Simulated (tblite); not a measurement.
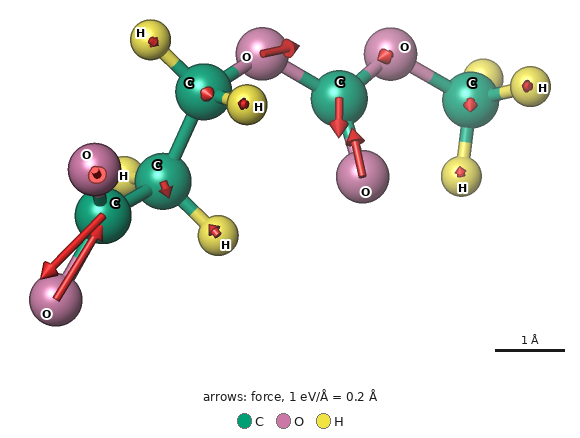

Starting geometry of C₅H₇O₅ (charge −1) with the computed forces as red arrows. Style: ball-and-stick. Shown at a tilt.

Method: GFN2-xTB geometry optimisation, gas phase in tblite. 

Is this structure relaxed? If not, where do the atoms go?

It isn't relaxed: the largest force vector, on a C atom, is 7.09 eV/Å. The final displacements have little in common with the starting forces (cosine between the two patterns 0.18). After 103 geometry steps the energy has fallen by 152.7 kJ/mol. An O atom moves most after the best rigid fit: 0.83 Å. By element the largest moves are O 0.83 Å, H 0.70 Å, C 0.45 Å. Some distances before and after: C–O 1.419 → 1.230 Å, C–C 1.503 → 1.619 Å, C–O 1.380 → 1.304 Å, C–O 1.260 → 1.202 Å. Among the angles between lasting bonds that change: O–C–O 120.0° → 130.6°, O–C–O 116.7° → 108.3°, O–C–O 122.8° → 129.0°. Among other motions, groups turn about C–O by about 45°, C–C by about 35°, C–O by about 30°.

The GFN2-xTB geometry optimisation behind this (17 atoms in its input) needed 1.1 s (wall time) on one thread of Intel Xeon Platinum 8259CL, with a peak memory of 0.18 GiB. The host was shared, so the time is rough.
